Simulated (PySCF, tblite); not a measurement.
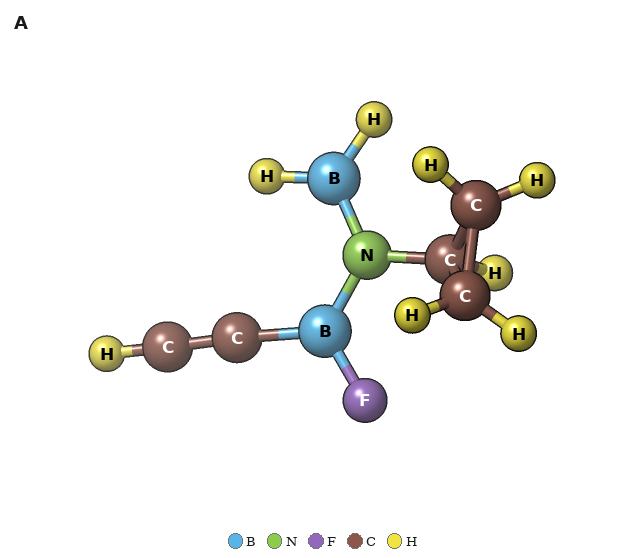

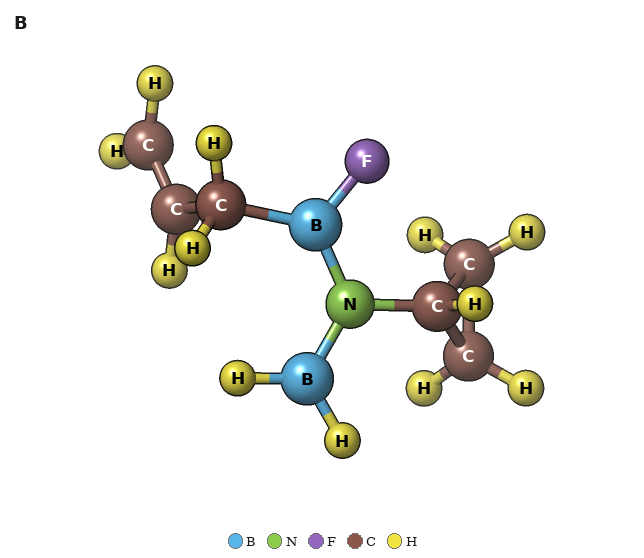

Two related species, optimised with GFN2-xTB; properties computed with PySCF 2.14.0. Both: charge 0, singlet.

What are A and B?

A is C5H8B2FN (BN(B(F)C#C)C1CC1), B is C6H12B2FN (BN(B(F)CC=C)C1CC1).

Compare them. With PBE0/pcSseg-1: dipole moment (D), HOMO–LUMO gap (eV), HOMO energy (Kohn–Sham orbital) (eV), shielding of N (ppm), Hirshfeld charge of N (e), IAO charge of N (e). With GFN2-xTB: mean N–B length (Å), mean N–C length (Å).

| quantity | A | B |
| --- | --- | --- |
| dipole moment (D) | 0.63 | 0.91 |
| HOMO–LUMO gap (eV) | 6.77 | 6.38 |
| HOMO energy (Kohn–Sham orbital) (eV) | −8.09 | −7.30 |
| shielding of N (ppm) | 73.9 | 77.9 |
| Hirshfeld charge of N (e) | −0.15 | −0.15 |
| IAO charge of N (e) | −0.30 | −0.30 |
| mean N–B length (Å) | 1.419 | 1.419 |
| mean N–C length (Å) | 1.448 | 1.452 |

Each is one conformer, and GFN2-xTB frequency runs at these geometries show minima.

The geometry is semi-empirical. Around B such bond lengths and angles can be off by a tenth of an ångström or more and by several degrees, and values that hang on the shape move with them.

Wall time of the runs with 17 to 22 atoms in the input: PBE0/pcSseg-1 NMR shielding in PySCF (2 runs), 75 to 94 s each. They ran on one thread of Arm Neoverse N1. The times give a sense of scale. The hosts were shared, so the times are rough.
